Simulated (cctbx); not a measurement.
# What bonding does to the structure factors of SnS

SnS in the cubic space group Fm3̄m, a = 5.782 Å. Static structure factors of the conventional cell, from a density by PBE in GPAW (a 450 eV cutoff and 6 × 6 × 6 k-points), are set against those of free spherical atoms at the same places. The cell and the atoms were relaxed with PBE first. The right panel gives the relative changes of the structure factors for X-rays and for electrons, without the weakest reflections.

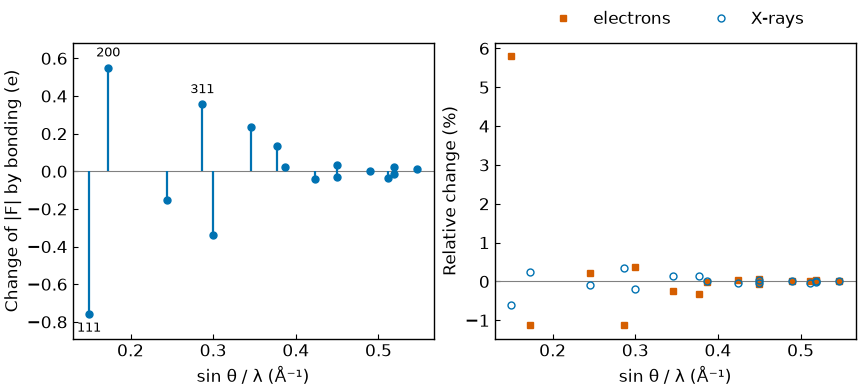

Among the reflections shown the largest change is on 111: |F| goes from 122.94 to 122.19 e, a change of −0.6 %. Past 0.35 Å⁻¹ no reflection shown changes by more than 0.24 e. Bonding rearranges the outer electrons, which are spread out and therefore scatter to small angles alone. Electrons feel the nuclei and the electrons together, and at low angles the two nearly cancel, so the same change of density weighs more: for electrons the structure factor of 111 changes by 5.8 %, for X-rays by −0.6 %.

The run says nothing on whether this crystal structure is the stable one.

Values given without a source come from calculations.

Wall times in the study that this comes from, which may hold more runs than are used here (SnS), on shared hosts:

| program | run | level | atoms | k-mesh | cutoff | hardware | wall time |
| --- | --- | --- | --- | --- | --- | --- | --- |
| GPAW | SCF and density | PBE | 2 | 6×6×6 | 450 eV | 4 MPI ranks of Intel Xeon Platinum 8375C at 2.90GHz (Ice Lake) | 5.7 s |
| cctbx | structure factors | – | – | – | – | 1 thread of Intel Xeon Platinum 8375C at 2.90GHz (Ice Lake) | 0.25 s |

Each time is that of one step. Some steps read the files of earlier runs, which need not all be listed here.
